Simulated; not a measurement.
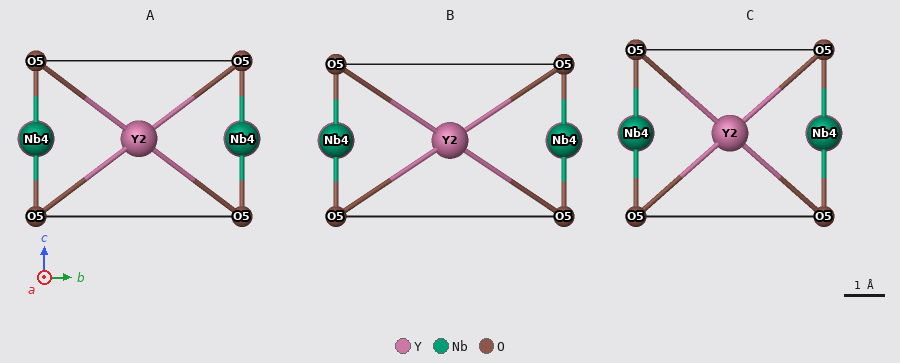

3 geometries from one relaxation of crystalline Y3NbO (a generated structure, set up in P6/mmm) (coarse preliminary run), in shuffled order. A ball-and-stick model of the cell of the calculation, seen along the a axis.

Method: DFT PBE, scalar-relativistic, plane waves, PAW. Set-up: plane-wave cutoff 420 eV; k-point mesh 6 × 6 × 4; occupations gaussian; smearing width 0.1 eV; no spin polarisation; cell and atoms relaxed; force threshold 0.04 eV/Å; at most 70 steps.

Put them in the order of the run, from the start to the converged end.

Answer. C, A, B. They are steps 0, 2, 9, at +5.189 eV per cell of the calculation, +1.263 eV per cell of the calculation relative to the last. The atoms keep their places relative to the cell (all moves are under 0.005 Å). The volume changes by +34.3 %, with a = b 5.469 → 6.634 Å (+21.3 %), c 4.199 → 3.834 Å (−8.7 %). Some distances before and after: Y–Y 2.735 → 3.317 Å, Nb–Y 2.735 → 3.317 Å, O–Y 3.448 → 3.831 Å, Nb–O 2.100 → 1.917 Å. The space group stays P6/mmm (No. 191). After 7 accepted moves (9 points after the start) the energy has fallen by 5.189 eV per cell of the calculation. All forces vanish by symmetry, so only the cell relaxes. The pressure goes from 19.69 to 0.13 GPa. The SCF was repeated twice at an unchanged geometry on a basis and grid sized afresh for the cell, which shifted the energy by 0.218 eV per cell of the calculation at most.

Limits of the set-up: the k-point mesh may be coarse for a cell with partly filled bands; without a dispersion correction the spacing of layers or molecules that only dispersion holds together is unreliable.

Time and hardware: the PBE cell relaxation behind this (5 atoms in its input) needed 46 s (wall time) on one thread of Arm Neoverse V2, with a peak memory of 0.43 GiB. Command: `dft run input.yaml --threads 1 --pin off --max-ram 2560MiB --backend cpu --events-out ev --progress --plain --runs-dir out`. The host was shared, and the program was a development build.
